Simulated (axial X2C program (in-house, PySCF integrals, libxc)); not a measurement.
Relativistic diatomic calculation for DsC⁻

DsC⁻, single determinant with Ω = 1/2. Level asked for: r2SCAN0, two-component X2C with atomic mean-field Coulomb and Gaunt terms, Ds dyall-av2z, C dyall-av2z (cores contracted) (axial X2C program (in-house, PySCF integrals, libxc)).

The input:
```
{"zs": [110, 6], "q": -1, "bas": ["dyall-av2z", "dyall-av2z"], "levels": ["PBE0", "HF", "B3LYP", "r2SCAN0"], "cc": false, "r0": 1.83, "npts": 10, "nst": 2, "ntry": 6, "opt": {"maxit": 7}}
```

The line is the task of a batch: nuclear charges, charge, bases, the levels to run, a first guess of the distance and further settings. This report covers r2SCAN0 with spin-orbit coupling. The log is that of the reference distance 1.747 Å.

Hardware: 1 thread of Arm Neoverse N1, 16 GiB of memory available, shared host.

The run was one of a batch that the task file lists, launched with:
```bash
python <driver script> task.json out
```

Log:
```
two-component X2C + atomic mean field  r2SCAN0
basis functions 209  fitting functions 1139  grid points 5074
iter        total energy     max residual
   1     -45005.604704255     1.08e+00
   2     -45005.612956989     1.42e-02
   3     -45005.607593202     2.02e-02
   4     -45005.613398201     2.55e-03
   5     -45005.613482349     1.02e-03
   6     -45005.613497796     1.31e-04
   7     -45005.613498461     9.19e-05
   8     -45005.613498948     3.98e-05
   9     -45005.613499093     3.08e-05
  10     -45005.613499147     7.31e-05
  11     -45005.613499226     4.48e-05
  12     -45005.613499243     4.19e-05
  13     -45005.613499257     7.98e-06
  14     -45005.613499258     6.53e-06
converged
one-electron -60902.98460959  Coulomb 16453.12703961  exact exchange -171.30193473  xc functional -525.99208785  nuclear repulsion 199.91812204  atomic mean-field constant -58.38002875
```

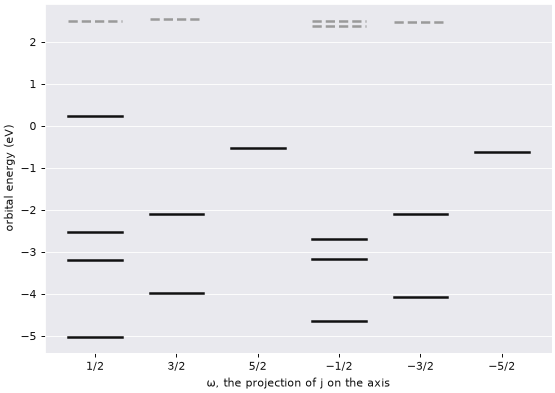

Fig. 1: Orbital energies near the frontier at 1.75 Å, filled (solid) and empty (dashed). The highest filled spinor (1/2; 41 % Ds p, 37 % C p) lies at 0.24 eV, the lowest empty one (−1/2; 67 % Ds p, 19 % C p) at 2.37 eV. A filled level above zero is held only by the finite basis .

Outcome:

```tsv
quantity	value
outcome	9 of 10 points not converged
wall time	36 s
peak memory	0.44 GiB
```

What went wrong:

This input holds a deliberate fault: few iterations (maxit = 7.0). 9 of the 10 points of the curve did not converge at the level reported and have no energy. The SCF at the reference distance, whose log is shown, did converge. The curve is incomplete.
